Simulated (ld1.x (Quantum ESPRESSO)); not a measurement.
# Eu: generating and testing a PAW potential

Task: generate the file, and judge it by its errors in other configurations, its logarithmic derivatives, its ghosts and its cutoff.

Program: ld1.x (Quantum ESPRESSO) 7.5. Reference atom: PBE, scalar-relativistic, spherical and spin-unpolarised. All values are calculated.

## 1. The design

Typed settings, in words:

| Item | Value |
| --- | --- |
| element | europium (Eu, Z = 63) |
| type | PAW |
| frozen core | [Kr] 4d10 |
| valence charge | 17 |
| reference configuration | 4f7 5s2 5p6 5d0 6s2 6p0 |
| partial waves | 5s (bound): rcut 1.80, rcutus 2.25 bohr; 6s (bound): rcut 1.80, rcutus 2.25 bohr; 5p (bound): rcut 2.80, rcutus 3.10 bohr; 6p (bound, empty): rcut 2.80, rcutus 3.10 bohr; 5d (bound, empty): rcut 2.50, rcutus 3.15 bohr; 5d channel at 3.2 Ry: rcut 2.50, rcutus 3.15 bohr; 4f (bound): rcut 1.35, rcutus 1.55 bohr; 4f channel at 2.25 Ry: rcut 1.35, rcutus 1.55 bohr |
| local potential | all-electron potential smoothed inside 1.95 bohr (lloc = -1) |
| core correction | a·sin(br)/r model core inside 0.95 bohr |
| augmentation charge | BESSEL, radius 1.55 bohr |

The nodes and maxima of the atom's own shells, from an earlier all-electron run, set the scale for the radii.

All-electron outer shells of the reference configuration (PBE, scalar-relativistic, ld1.x):

```json
{"shell": "4p", "level (eV)": "-258.32", "outermost node (bohr)": "0.30", "outermost maximum (bohr)": "0.55"}
{"shell": "4d", "level (eV)": "-134.83", "outermost node (bohr)": "0.27", "outermost maximum (bohr)": "0.57"}
{"shell": "5s", "level (eV)": "-44.66", "outermost node (bohr)": "0.67", "outermost maximum (bohr)": "1.23"}
{"shell": "5p", "level (eV)": "-23.77", "outermost node (bohr)": "0.72", "outermost maximum (bohr)": "1.41"}
{"shell": "6s", "level (eV)": "-3.62", "outermost node (bohr)": "1.67", "outermost maximum (bohr)": "3.60"}
{"shell": "4f", "level (eV)": "-2.72", "outermost node (bohr)": "–", "outermost maximum (bohr)": "0.60"}
{"shell": "5d", "level (eV)": "-1.56", "outermost node (bohr)": "0.82", "outermost maximum (bohr)": "2.16"}
{"shell": "6p", "level (eV)": "-1.20", "outermost node (bohr)": "2.02", "outermost maximum (bohr)": "4.93"}
```

## 2. The generation run

Contents of Eu.in:

```
 &input
   title='Eu', zed=63., rel=1, dft='PBE', iswitch=3,
   config='[Xe] 4f7 5d0 6s2 6p0',
   nld=4, rlderiv=3.40, eminld=-5.0, emaxld=5.0, deld=0.02
 /
 &inputp
   pseudotype=3, lpaw=.true., tm=.true., lloc=-1, rcloc=1.95,
   nlcc=.true., rcore=0.95,
   which_augfun='BESSEL', rmatch_augfun=1.55,
   file_pseudopw='Eu.UPF', file_wfcaegen='ae.wfc', file_wfcncgen='nc.wfc', file_beta='beta', file_chi='chi', file_wfcusgen='us.wfc'
 /
8
5S  1  0   2.00   0.00  1.80  2.25  0.0
6S  2  0   2.00   0.00  1.80  2.25  0.0
5P  2  1   6.00   0.00  2.80  3.10  0.0
6P  3  1   0.00   0.00  2.80  3.10  0.0
5D  3  2   0.00   0.00  2.50  3.15  0.0
5D  3  2   0.00   3.20  2.50  3.15  0.0
4F  4  3   7.00   0.00  1.35  1.55  0.0
4F  4  3   0.00   2.25  1.35  1.55  0.0
 &test
   configts(1)='4f7 5s2 5p6 5d0 6s2 6p0'
 /
```

On the command line:

```sh
ld1.x < Eu.in > Eu.out
```

Output in Eu.out (without the banner and most projector matrices):

```text
     Program LD1 v.7.5
     --------------------------- All-electron run ----------------------------

     Eu
     scalar relativistic calculation

     atomic number is 63.00
     dft =PBE   lsd =0 sic =0 latt =0  beta=0.20 tr2=1.0E-14
     Exchange-correlation= PBE
                           (   1   4   3   4   0   0   0)
     mesh =1261 r(mesh) = 100.16965 a.u. xmin = -7.00 dx = 0.01250
     1 Ry =  13.60569312 eV, c = 137.03599908

     n l     nl                  e(Ry)          e(Ha)          e(eV)
     1 0     1S 1( 2.00)     -3555.2366     -1777.6183    -48371.4578
     2 0     2S 1( 2.00)      -583.8115      -291.9057     -7943.1601
     2 1     2P 1( 6.00)      -520.1192      -260.0596     -7076.5819
     3 0     3S 1( 2.00)      -128.4701       -64.2351     -1747.9252
     3 1     3P 1( 6.00)      -108.6520       -54.3260     -1478.2859
     4 0     4S 1( 2.00)       -25.5039       -12.7520      -346.9986
     4 1     4P 1( 6.00)       -18.9862        -9.4931      -258.3200
     3 2     3D 1(10.00)       -82.1721       -41.0860     -1118.0082
     5 0     5S 1( 2.00)        -3.2828        -1.6414       -44.6643
     5 1     5P 1( 6.00)        -1.7473        -0.8736       -23.7732
     4 2     4D 1(10.00)        -9.9095        -4.9548      -134.8257
     4 3     4F 1( 7.00)        -0.1997        -0.0998        -2.7164
     5 2     5D 1( 0.00)        -0.1144        -0.0572        -1.5568
     6 0     6S 1( 2.00)        -0.2663        -0.1331        -3.6227
     6 1     6P 1( 0.00)        -0.0879        -0.0440        -1.1962

     final scf error:  7.6E-16 reached in  30 iterations

     Etot =  -21688.134433 Ry,  -10844.067217 Ha, -295082.101508 eV

     Ekin =   23237.148930 Ry,   11618.574465 Ha,  316157.517392 eV
     Encl =  -52865.583343 Ry,  -26432.791672 Ha, -719272.903739 eV
     Eh   =    8424.299131 Ry,    4212.149565 Ha,  114618.428746 eV
     Exc  =    -483.999150 Ry,    -241.999575 Ha,   -6585.143907 eV

     normalization and overlap integrals

     s(1S/1S) =  1.000000  <r> =   0.0223  <r2> =    0.0007  r(max) =   0.0142
     s(2S/2S) =  1.000000  <r> =   0.0951  <r2> =    0.0107  r(max) =   0.0806
     s(2P/2P) =  1.000000  <r> =   0.0839  <r2> =    0.0086  r(max) =   0.0652
     s(3S/3S) =  1.000000  <r> =   0.2495  <r2> =    0.0711  r(max) =   0.2275
     s(3P/3P) =  1.000000  <r> =   0.2480  <r2> =    0.0713  r(max) =   0.2247
     s(4S/4S) =  1.000000  <r> =   0.5660  <r2> =    0.3615  r(max) =   0.5256
     s(4P/4P) =  1.000000  <r> =   0.5994  <r2> =    0.4086  r(max) =   0.5526
     s(3D/3D) =  1.000000  <r> =   0.2259  <r2> =    0.0600  r(max) =   0.1839
     s(5S/5S) =  1.000000  <r> =   1.3808  <r2> =    2.1470  r(max) =   1.2298
     s(5P/5P) =  1.000000  <r> =   1.6302  <r2> =    3.0277  r(max) =   1.4111
     s(4D/4D) =  1.000000  <r> =   0.6541  <r2> =    0.4967  r(max) =   0.5737
     s(4F/4F) =  1.000000  <r> =   0.9778  <r2> =    1.3493  r(max) =   0.5956
     s(5D/5D) =  1.000000  <r> =   3.3753  <r2> =   14.4915  r(max) =   2.1584
     s(6S/6S) =  1.000000  <r> =   4.2666  <r2> =   20.7166  r(max) =   3.6034
     s(6P/6P) =  1.000000  <r> =   6.0331  <r2> =   41.9713  r(max) =   4.9252

     ------------------------ End of All-electron run ------------------------

     --------------------- Generating PAW atomic setup --------------------

      Generating local potential from pseudized AE potential:
      Matching radius rcloc =   1.9500

      Local pseudo, rcloc= 1.929 Estimated cut-off energy=     6.74 Ry

      Computing core charge for nlcc:

       r > 0.96 : true rho core
       r < 0.96 : rho core = a sin(br)/r    a=  21.84  b=   2.83

      Integrated core pseudo-charge :   9.40
      Wfc-us  5S rcutus= 2.241  Estimated cut-off energy=    11.01 Ry
      Wfc-us  6S rcutus= 2.241  Estimated cut-off energy=    22.16 Ry
      Wfc-us  5P rcutus= 3.101  Estimated cut-off energy=     9.14 Ry
      Wfc-us  6P rcutus= 3.101  Estimated cut-off energy=    17.15 Ry
      Wfc-us  5D rcutus= 3.180  Estimated cut-off energy=    11.23 Ry
      Wfc-us  5D rcutus= 3.180  Estimated cut-off energy=    12.30 Ry
      Wfc-us  4F rcutus= 1.540  Estimated cut-off energy=    66.98 Ry
      Wfc-us  4F rcutus= 1.540  Estimated cut-off energy=    56.72 Ry

     Required augmentation: BESSEL   radius:    1.550000
     Suggested rho cutoff for augmentation:  63.57 Ry

     Estimated PAW energy = -641.978197 Ryd

     The PAW screened D coefficients
     6.34288     3.13214     0.00000     0.00000     0.00000     0.00000
     0.00000     0.00000
     3.13214     1.37620     0.00000     0.00000     0.00000     0.00000
     0.00000     0.00000
     0.00000     0.00000    -0.65514     0.86436     0.00000     0.00000
     0.00000     0.00000
     0.00000     0.00000     0.86436     0.78779     0.00000     0.00000
     0.00000     0.00000
     0.00000     0.00000     0.00000     0.00000     0.00867     0.06236
     0.00000     0.00000
     0.00000     0.00000     0.00000     0.00000     0.06236     0.44375
     0.00000     0.00000
     0.00000     0.00000     0.00000     0.00000     0.00000     0.00000
    -2.12498    -0.15729
     0.00000     0.00000     0.00000     0.00000     0.00000     0.00000
    -0.15729     0.48763

     The PAW descreened D coefficients (US)
     1.38718     0.05622     0.00000     0.00000     0.00000     0.00000
     0.00000     0.00000
     0.05622    -0.19074     0.00000     0.00000     0.00000     0.00000
     0.00000     0.00000
     0.00000     0.00000     6.88931    -2.17400     0.00000     0.00000
     0.00000     0.00000
     0.00000     0.00000    -2.17400    -3.19715     0.00000     0.00000
     0.00000     0.00000
     0.00000     0.00000     0.00000     0.00000     1.72817     2.61623
     0.00000     0.00000
     0.00000     0.00000     0.00000     0.00000     2.61623     1.77406
     0.00000     0.00000
     0.00000     0.00000     0.00000     0.00000     0.00000     0.00000
     4.16919     3.61237
     0.00000     0.00000     0.00000     0.00000     0.00000     0.00000
     3.61237     2.71789

     ------------------- End of pseudopotential generation -------------------

     [... the all-electron block is printed once more ...]


     Computing logarithmic derivative in   3.40633
     Computing logarithmic derivative in   3.40633
     Computing the partial wave expansion
     R is outside the sphere for l=    0 j= 0.00
     R is outside the sphere for l=    0 j= 0.00
     R is outside the sphere for l=    1 j= 0.00
     R is outside the sphere for l=    1 j= 0.00
     R is outside the sphere for l=    2 j= 0.00
     R is outside the sphere for l=    2 j= 0.00
     R is outside the sphere for l=    3 j= 0.00
     R is outside the sphere for l=    3 j= 0.00

     ---------------------- Testing the pseudopotential ----------------------

     Eu
     scalar relativistic calculation

     atomic number is 63.00   valence charge is 17.00
     dft = SLA  PW   PBX  PBC   lsd =0 sic =0 latt =0  beta=0.20 tr2=1.0E-14
     mesh =1261 r(mesh) = 100.16965 xmin = -7.00 dx = 0.01250

     n l     nl             e AE (Ry)        e PS (Ry)    De AE-PS (Ry)
     4 3     4F   1( 7.00)       -0.19965       -0.19972        0.00007
     1 0     5S   1( 2.00)       -3.28277       -3.28283        0.00006
     2 1     5P   1( 6.00)       -1.74730       -1.74735        0.00006
     3 2     5D   1( 0.00)       -0.11443       -0.11446        0.00004
     2 0     6S   1( 2.00)       -0.26626       -0.26629        0.00003
     3 1     6P   1( 0.00)       -0.08792       -0.08794        0.00003

     eps = 8.6E-15  iter = 14

     Etot =  -21688.134433 Ry,  -10844.067217 Ha, -295082.101508 eV
     Etotps =  -641.978205 Ry,    -320.989102 Ha,   -8734.558446 eV

     Ekin =     369.547527 Ry,     184.773763 Ha,    5027.950245 eV
     Encl =    -704.761212 Ry,    -352.380606 Ha,   -9588.764780 eV
     Ehrt =     177.234558 Ry,      88.617279 Ha,    2411.399005 eV
     Ecxc =    -483.999077 Ry,    -241.999539 Ha,   -6585.142916 eV
     (Ecc =     -19.156441 Ry,      -9.578220 Ha,    -260.636652 eV)

     ---------------------- End of pseudopotential test ----------------------
```

Run time: 2.2 s. Hardware: 1 thread, shared host. (Generation and the later configuration tests together.)

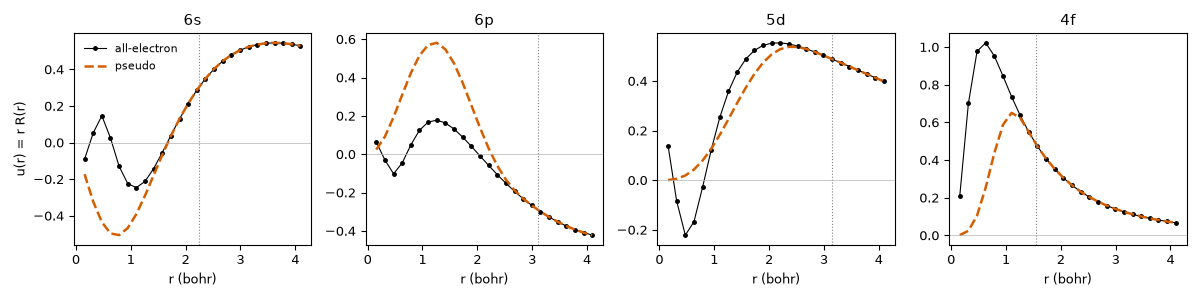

All-electron and pseudo partial waves (6s, 6p, 5d, 4f), with the matching radii dotted. The curves join 26 sampled radii, too few to resolve the innermost nodes.

## 3. Transferability test

Contents of Eu.test.in:

```
 &input
   title='Eu', zed=63., rel=1, dft='PBE', iswitch=2,
   config='[Xe] 4f7 5d0 6s2 6p0'
 /
 &test
   file_pseudo='Eu.UPF', nconf=8,
   configts(1)='4f7 5s2 5p6 5d0 6s2 6p0',
   configts(2)='4f7 5s2 5p6 5d0 6s1 6p0',
   configts(3)='4f7 5s2 5p6 5d0 6s0 6p0',
   configts(4)='4f6 5s2 5p6 5d0 6s0 6p0',
   configts(5)='4f7 5s2 5p6 5d0 6s1.5 6p0',
   configts(6)='4f6 5s2 5p6 5d1 6s2 6p0',
   configts(7)='4f7 5s2 5p6 5d1 6s0 6p0',
   configts(8)='4f5 5s2 5p6 5d0 6s0 6p0'
 /
```

On the command line:

```sh
ld1.x < Eu.test.in > Eu.test.out
```

Eu.test.out, the pseudopotential blocks, each with the warnings that came before it:

```text
     ---------------------- Testing the pseudopotential ----------------------

     Eu
     scalar relativistic calculation

     atomic number is 63.00   valence charge is 17.00
     dft =SLA  PW   PBX  PBC   lsd =0 sic =0 latt =0  beta=0.20 tr2=1.0E-14
     mesh =1261 r(mesh) = 100.16965 xmin = -7.00 dx = 0.01250

     n l     nl             e AE (Ry)        e PS (Ry)    De AE-PS (Ry)
     4 3     4F   1( 7.00)       -0.19965       -0.19972        0.00007
     1 0     5S   1( 2.00)       -3.28277       -3.28283        0.00006
     2 1     5P   1( 6.00)       -1.74730       -1.74735        0.00006
     3 2     5D   1( 0.00)       -0.11443       -0.11446        0.00004
     2 0     6S   1( 2.00)       -0.26626       -0.26629        0.00003
     3 1     6P   1( 0.00)       -0.08792       -0.08794        0.00003

     eps = 8.5E-15  iter = 14

     Etot =  -21688.134426 Ry,  -10844.067213 Ha, -295082.101416 eV
     Etotps =  -641.978205 Ry,    -320.989102 Ha,   -8734.558447 eV

     Ekin =     369.547527 Ry,     184.773763 Ha,    5027.950243 eV
     Encl =    -704.761212 Ry,    -352.380606 Ha,   -9588.764780 eV
     Ehrt =     177.234558 Ry,      88.617279 Ha,    2411.399005 eV
     Ecxc =    -483.999077 Ry,    -241.999539 Ha,   -6585.142916 eV
     (Ecc =     -19.156441 Ry,      -9.578220 Ha,    -260.636652 eV)

     ---------------------- End of pseudopotential test ----------------------

     ---------------------- Testing the pseudopotential ----------------------

     Eu
     scalar relativistic calculation

     atomic number is 63.00   valence charge is 17.00
     dft =SLA  PW   PBX  PBC   lsd =0 sic =0 latt =0  beta=0.20 tr2=1.0E-14
     mesh =1261 r(mesh) = 100.16965 xmin = -7.00 dx = 0.01250

     n l     nl             e AE (Ry)        e PS (Ry)    De AE-PS (Ry)
     4 3     4F   1( 7.00)       -0.65419       -0.65328       -0.00091
     1 0     5S   1( 2.00)       -3.74202       -3.74201       -0.00001
     2 1     5P   1( 6.00)       -2.20537       -2.20537       -0.00001
     3 2     5D   1( 0.00)       -0.52385       -0.52385        0.00000
     2 0     6S   1( 1.00)       -0.62670       -0.62660       -0.00009
     3 1     6P   1( 0.00)       -0.39243       -0.39316        0.00073

     eps = 7.1E-15  iter = 17

     Etot =  -21687.692061 Ry,  -10843.846031 Ha, -295076.082731 eV
     Etotps =  -641.535679 Ry,    -320.767840 Ha,   -8728.537582 eV
     dEtot_ae =       0.442365 Ry
     dEtot_ps =       0.442525 Ry,   Delta E=      -0.000160 Ry

     Ekin =     369.293824 Ry,     184.646912 Ha,    5024.498438 eV
     Encl =    -696.864635 Ry,    -348.432317 Ha,   -9481.326368 eV
     Ehrt =     169.766837 Ry,      84.883419 Ha,    2309.795493 eV
     Ecxc =    -483.731706 Ry,    -241.865853 Ha,   -6581.505145 eV
     (Ecc =     -19.156441 Ry,      -9.578220 Ha,    -260.636652 eV)

     ---------------------- End of pseudopotential test ----------------------

     Warning: n=2, l=1 expected 0 nodes, found 1
     ---------------------- Testing the pseudopotential ----------------------

     Eu
     scalar relativistic calculation

     atomic number is 63.00   valence charge is 17.00
     dft =SLA  PW   PBX  PBC   lsd =0 sic =0 latt =0  beta=0.20 tr2=1.0E-14
     mesh =1261 r(mesh) = 100.16965 xmin = -7.00 dx = 0.01250

     n l     nl             e AE (Ry)        e PS (Ry)    De AE-PS (Ry)
     4 3     4F   1( 7.00)       -1.18690       -1.18203       -0.00488
     1 0     5S   1( 2.00)       -4.28010       -4.27846       -0.00164
     2 1     5P   1( 6.00)       -2.73905       -2.73818       -0.00088
     3 2     5D   1( 0.00)       -1.00115       -1.00126        0.00011
     2 0     6S   1( 0.00)       -1.02646       -1.02672        0.00026
     3 1     6P   1( 0.00)       -0.72712       -0.73264        0.00552  !

     eps = 2.9E-17  iter = 25

     Etot =  -21686.866256 Ry,  -10843.433128 Ha, -295064.847080 eV
     Etotps =  -640.709654 Ry,    -320.354827 Ha,   -8717.298933 eV
     dEtot_ae =       1.268170 Ry
     dEtot_ps =       1.268551 Ry,   Delta E=      -0.000381 Ry

     Ekin =     368.902062 Ry,     184.451031 Ha,    5019.168248 eV
     Encl =    -687.661661 Ry,    -343.830830 Ha,   -9356.113531 eV
     Ehrt =     161.512424 Ry,      80.756212 Ha,    2197.488481 eV
     Ecxc =    -483.462479 Ry,    -241.731240 Ha,   -6577.842131 eV
     (Ecc =     -19.156441 Ry,      -9.578220 Ha,    -260.636652 eV)

     ---------------------- End of pseudopotential test ----------------------
```

5 tests gave no usable energy difference (4f6 5s2 5p6 5d0 6s0 6p0; 4f7 5s2 5p6 5d0 6s1.5 6p0; 4f6 5s2 5p6 5d1 6s2 6p0; 4f7 5s2 5p6 5d1 6s0 6p0; others); the test run stopped with "negative rho".

The tests as a table, with energies relative to 4f7 5s2 5p6 5d0 6s2 6p0. A star marks tests that logged a warning.

```tsv
valence configuration	charge	ΔE all-electron (eV)	error AE − PS (meV)
4f7 5s2 5p6 5d0 6s1 6p0	+1	6.019	-2.2
4f7 5s2 5p6 5d0 6s0 6p0 *	+2	17.254	-5.2
```

## 4. Scattering by logarithmic derivatives

Taken from the files of the generation run. The phase is arctan(r·u′/u) with u = r·R, unwrapped, with energies in Ry. A pole is an energy at which the radial function vanishes at the test radius. The pseudo phase is shifted by a multiple of π to meet the all-electron one at the reference energy. Levels narrower than the energy grid can be missing from the poles. Left out: p, where the overlap operator is not positive , so their phases aren't trusted. The last column is the largest difference on the grid between −1 and +1 Ry.

```tsv
channel	radius (bohr)	reference (Ry)	poles AE	poles PS	window around the reference with phases within 0.05 rad (Ry)	largest difference near zero (rad)
s	3.41	-0.27	-3.27, 1.39	-3.27, 1.39	below 3.7	0.000
d	3.41	-0.11	0.37, 4.24	0.37, 4.20	below 1.8	0.006
f	3.41	-0.20	-0.18, 2.61	-0.18, 2.61	below 4.4	0.001
```

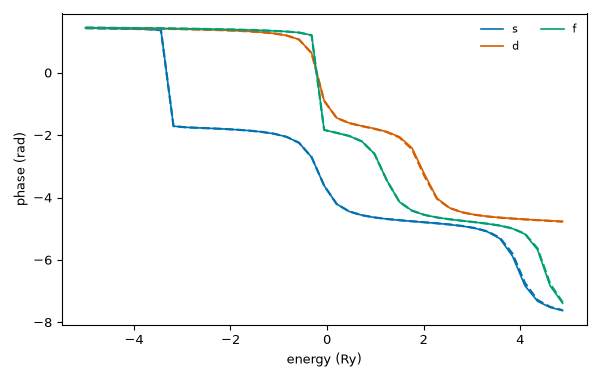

All-electron (solid) and pseudo (dashed) phases against energy.

## 5. Cutoff and ghost test in a Bessel basis

A separate test, outside the generator: the pseudo-atom's Hamiltonian at the reference potential is diagonalised in spherical Bessel functions j_l(qr) that vanish at 20 bohr, with q² up to the cutoff.

No cutoffs are read. The overlap operator is not positive in p (lowest eigenvalue -0.521), so the test is not defined there. The ghost test is not conclusive.

## 6. Outcome

```
                                                quantity                                                                                  value
                                                 cutoffs                                                                         not determined
                                            bound ghosts                                                                         not determined
                            largest test error (AE − PS)  -5.2 meV, for 4f7 5s2 5p6 5d0 6s0 6p0 (this test logged a warning) (5 tests unsolved)
largest phase difference near zero energy, channels read                                                                              0.006 rad
         lowest eigenvalue of the overlap (Bessel basis)                                                                             -0.521 (p)
```

In words: The overlap operator is not positive definite in p, so a plane-wave run would break down once the basis is large enough. The worst unpolarised test, 4f7 5s2 5p6 5d0 6s0 6p0, is off by 5.2 meV on 17.3 eV; by total energies transferability rates as good where solved. The test run broke off, so later configurations gave nothing; the verdict rests on few tests. No cutoffs are read. Ghosts could not be judged. Near zero energy the phases of the channels with partial waves that could be evaluated agree within 0.006 rad. All of this concerns the isolated atom, not yet a solid.
